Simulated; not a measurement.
# Soft modes of BN

BN in the cubic space group Fm3̄m, a = 3.482 Å. The phonons were computed with PBEsol from force constants that density-functional perturbation theory gave on 6 × 6 × 6 wavevectors, at the computed lattice constants.

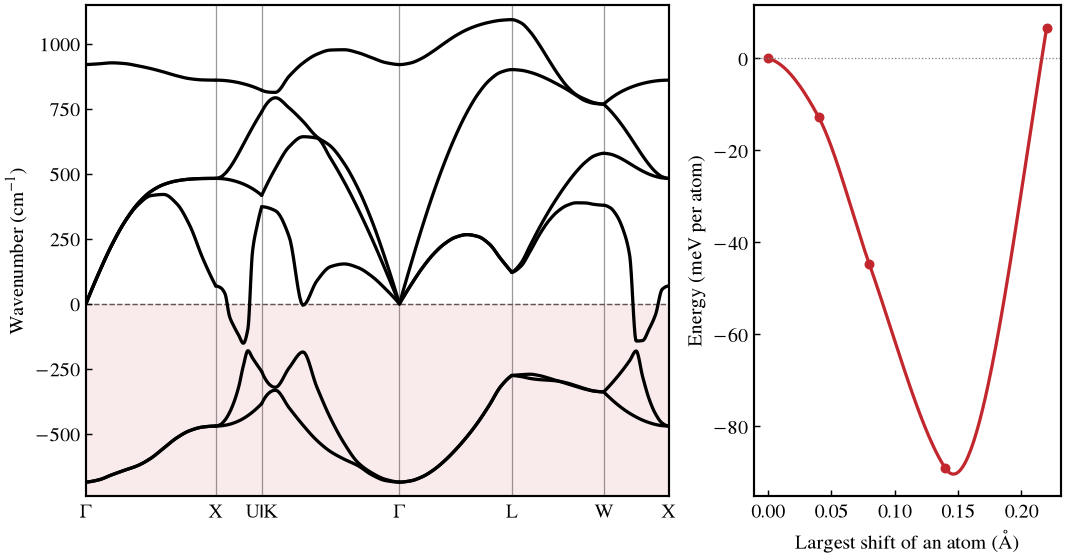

Imaginary frequencies are drawn below zero, as usual. Three branches dip below zero; the softest mode has 686i cm⁻¹, at Γ. A static lattice of this kind isn't a minimum of the energy with PBEsol: displacing the atoms along the softest mode lowers it. The right-hand panel shows the energy as the atoms are moved along this pattern in the fixed cell: it falls to −89.0 meV per atom at a shift of about 0.14 Å and then rises again, one side of a double well. Interpolated over the whole Brillouin zone, roughly 34 % of the modes are imaginary. Vibrations at finite temperature, which this calculation leaves out, can still hold such a structure together.

The structure was drawn up for calculations; no measured crystal of this kind stands behind it.

Measured cost: 78 s on 4 threads of Intel Xeon Platinum 8375C at 2.90GHz (Ice Lake), shared host (DFPT phonons, PBEsol, BN, 2 atoms, k-mesh 12×12×12, cutoff 420 eV, q-mesh 6×6×6).
